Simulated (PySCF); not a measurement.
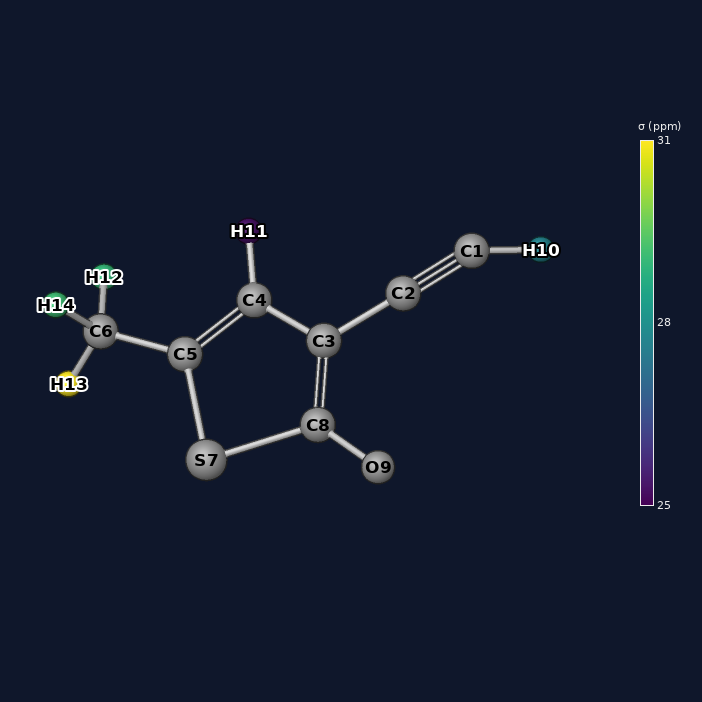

Atoms are coloured by their isotropic NMR shieldings (H only, the others grey). State: charge −1, singlet. Geometry: a frame of a GFN2-xTB molecular-dynamics simulation, not a minimum. Method: GIAO PBE0/pcSseg-1 NMR shielding, non-relativistic, gas phase (PySCF 2.14.0).

Give the isotropic NMR shieldings of the H atoms atom by atom.

```tsv
atom	σ (ppm)
H10	27.71
H11	25.29
H12	29.00
H13	30.96
H14	29.13
```

Time and hardware: the PBE0/pcSseg-1 NMR shielding run behind this (14 atoms in its input) took 63 s on one thread (processor not recorded).
